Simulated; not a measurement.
AlNH$_{5}$Cl: several calculations on one system

Part 1: Relaxation

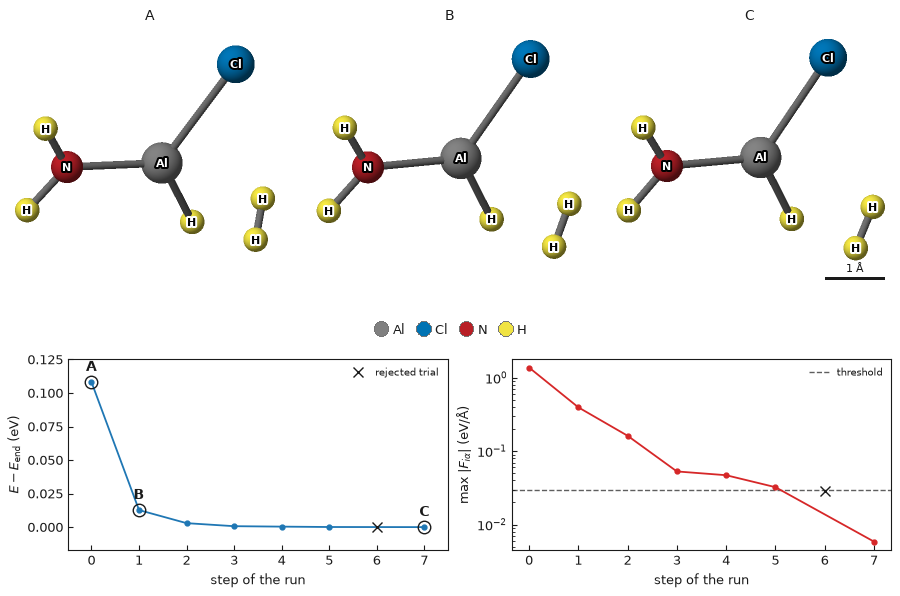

Frames of a relaxation of AlNH5Cl, marked on the history of the run. Style: ball-and-stick. Shown from a free direction.

The run was meant to prepare an end point of a later path (reaction) calculation, from a guessed geometry; whether the relaxed structure still is that end point isn't judged here.

The calculation used RKS B3LYP-D4/def2-SVP. (no spin polarisation; force threshold 0.03 eV/Å; at most 50 steps)

> What happens along the run?

The atom that moves furthest after the best rigid fit is an H atom (0.26 Å). Largest moves by element: H 0.26 Å, Cl 0.23 Å, Al 0.10 Å, N 0.02 Å. Some distances before and after: Al–Cl 2.197 → 2.119 Å, H–H 0.720 → 0.762 Å. After 6 accepted moves (7 points after the start) the energy has fallen by 0.108 eV. Largest force component: 1.4 eV/Å at the start, 0.0059 eV/Å at the end. The line search rejected the trial step at point 6 of the run, counted from 0. From step 0 to 1: an H atom moves most (0.19 Å), energy −0.095 eV. From step 1 to 7: an H atom moves most (0.08 Å), energy −0.013 eV.

Limits of the set-up: the start holds two separate molecules, 2.5 Å apart at their closest, whose relative position is a soft coordinate.

Part 2: Relaxation

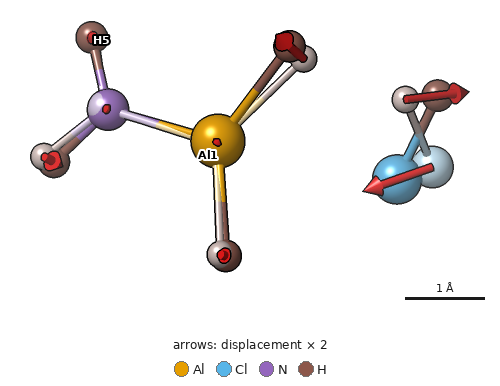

A relaxation of AlNH$_{5}$Cl. The starting structure is drawn faded, the final one solid; red arrows show the displacements, 2 times their true length. The two geometries are superimposed by the best rigid fit.

A ball-and-stick model, seen from a free direction.

The run was meant to prepare an end point of a later path (reaction) calculation, from a guessed geometry; whether the relaxed structure still is that end point isn't judged here.

Theory: RKS B3LYP-D4/def2-SVP.

Input
```yaml
crystal:
  periodic: [false, false, false]
  atoms:
    - { symbol: Al, position_ang: [0.045298, 0.483887, -0.458277] }
    - { symbol: Cl, position_ang: [0.019457, 0.275283, 2.962741] }
    - { symbol: "N", position_ang: [1.640176, 0.036838, -1.08855] }
    - { symbol: H, position_ang: [1.846632, -0.822244, -1.5899] }
    - { symbol: H, position_ang: [2.494106, 0.57037, -0.95397] }
    - { symbol: H, position_ang: [-1.208726, -0.421004, -0.768758] }
    - { symbol: H, position_ang: [-0.061029, 1.841389, 0.325972] }
    - { symbol: H, position_ang: [-0.066414, 1.300581, 2.105743] }
basis:
  gaussian: { orbitals: def2-SVP }
hamiltonian:
  xc: b3lyp
  dispersion: d4
relax:
  f_tol: 0.03
  max_steps: 50
output:
  orbitals: {}
```

Command:
```bash
dft run input.yaml --threads 1 --pin off --max-ram 2048MiB --backend cpu --events-out ev --progress --plain --runs-dir out
```

What did the optimiser do to the structure, and how much energy did it gain?

The largest moves after the best rigid fit, 0.51 Å, are those of Cl2 and H8. Largest moves by element: H 0.51 Å, Cl 0.51 Å, N 0.05 Å, Al 0.05 Å. Some distances before and after: Al1–Cl2 3.427 → 2.987 Å, Cl2–H8 1.339 → 1.293 Å, Al1–H7 1.571 → 1.589 Å, Al1–N3 1.772 → 1.779 Å. The energy falls by 0.063 eV in 12 accepted moves (13 points after the start). Largest force component: 0.73 eV/Å at the start, 0.0043 eV/Å at the end. The line search rejected the trial step at point 8 of the run, counted from 0.

Part 3: Path

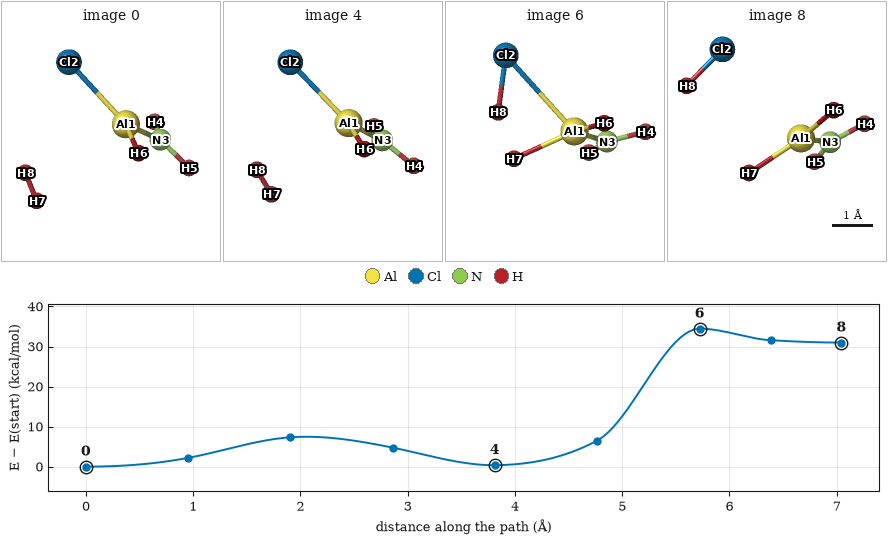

A nudged-elastic-band calculation for AlNH$_{5}$Cl, made up at the start of AlNH3Cl and H2. Images are numbered from 0 (start) to 8 (end). A ball-and-stick model, seen from a free direction.

The calculation used RKS B3LYP-D4/def2-SVP. Settings: 7 movable images; climbing image; force threshold 0.05 eV/Å; iteration limit 60; starting path through a guess of the saddle point.

> What happens along the path, and what is the barrier?

The path has more than one stage, and so few images may leave a stage unresolved. Breaking: Al1–Cl2 (2.12 → 2.57 at the top → 2.99 Å), H7–H8 (0.76 → 1.23 at the top → 2.70 Å). Forming: Al1–H7 (2.96 → 1.67 at the top → 1.59 Å), Cl2–H8 (2.99 → 1.45 at the top → 1.29 Å). The highest point, image 6, lies 34.4 kcal/mol above the start and 3.5 kcal/mol above the end; the end is at +31.0 kcal/mol relative to the start. The profile has 2 maxima (images 2, 6) with a dip at image 4 (+0.4 kcal/mol), so the process runs in steps. The band converged in 17 iterations. The largest component of the band force went from 8 to 0.042 eV/Å. The climbing image converged on the top of the path. Its vibrational analysis gives one imaginary mode (552i cm⁻¹), as a transition state must have.

Limits of the set-up: the start holds two separate molecules, 2.8 Å apart at their closest, whose relative position is a soft coordinate.

Wall times: B3LYP-D4/def2-SVP relaxation (2 runs, 8 atoms), 25 to 43 s each; B3LYP-D4/def2-SVP vibrational analysis, 85 s; B3LYP-D4/def2-SVP path search (8 atoms), 5.5 min. They ran on one thread of Arm Neoverse V1. Each time covers all that its run computed. The hosts were shared with other jobs. The program was a development build.
